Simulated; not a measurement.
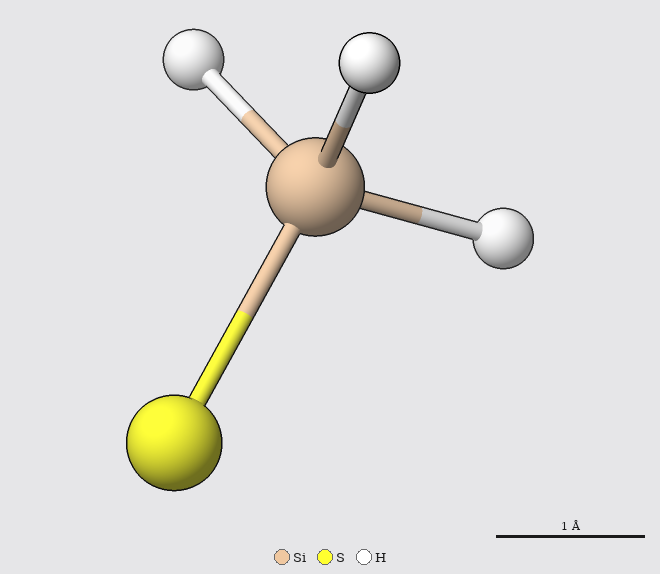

The structure as it stands in the input.

The calculation was set up as follows.

```yaml
crystal:
  periodic: [false, false, false]
  atoms:
    - {symbol: Si, position_ang: [-0.086700, -0.028100, -0.008100]}
    - {symbol: S, position_ang: [1.936600, -0.361200, 0.247700]}
    - {symbol: H, position_ang: [-0.933300, -0.664400, 1.040100]}
    - {symbol: H, position_ang: [-0.486800, -0.492600, -1.347700]}
    - {symbol: H, position_ang: [-0.380000, 1.472600, 0.026600]}
basis:
  gaussian: {orbitals: def2-SVP}
magnetization: {spin_polarized: true, initial_magnetization: 1}
hamiltonian: {xc: pbe, dispersion: d4}
relax: {f_tol: 0.03, max_steps: 200}
```

It was started with:

```sh
dft run in.yaml --threads 2 --pin off --events-out ev --progress --plain --max-ram 32768MiB --backend cpu
```

Result (its end):

```
mean field -18746.13177121 eV, -688.9076360076 hartree, gradient 8.1e-6 eV, S^2 0.752539; 4 other end points of the search recorded, 0 dependent functions left out
the calculation of the forces begins
reference -18746.13179637 eV, -688.9076369319 hartree; 17, 16 occupied and 34, 35 virtual orbitals, 575 factors
Total energy: -18746.21124009 eV, -688.9105564348 hartree
Atom 0 at    -0.110365    -0.042285    -0.029356 Å, force    -0.002508    -0.005350    -0.001342 eV/Å
Atom 1 at     1.983886    -0.290490     0.289912 Å, force     0.002850    -0.000359     0.000937 eV/Å
Atom 2 at    -0.960374    -0.681493     1.036243 Å, force     0.001156     0.002000    -0.000776 eV/Å
Atom 3 at    -0.571196    -0.517151    -1.381683 Å, force     0.000036     0.002290     0.001526 eV/Å
Atom 4 at    -0.292151     1.457719     0.043484 Å, force    -0.001534     0.001418    -0.000344 eV/Å
Dipole moment:    -0.217131     0.023413    -0.033282 e Å
```

The run behind this (5 atoms in its input) took 31 s of wall time on 2 threads of AMD EPYC 7R13. The host was shared with other jobs. The program was a development build.
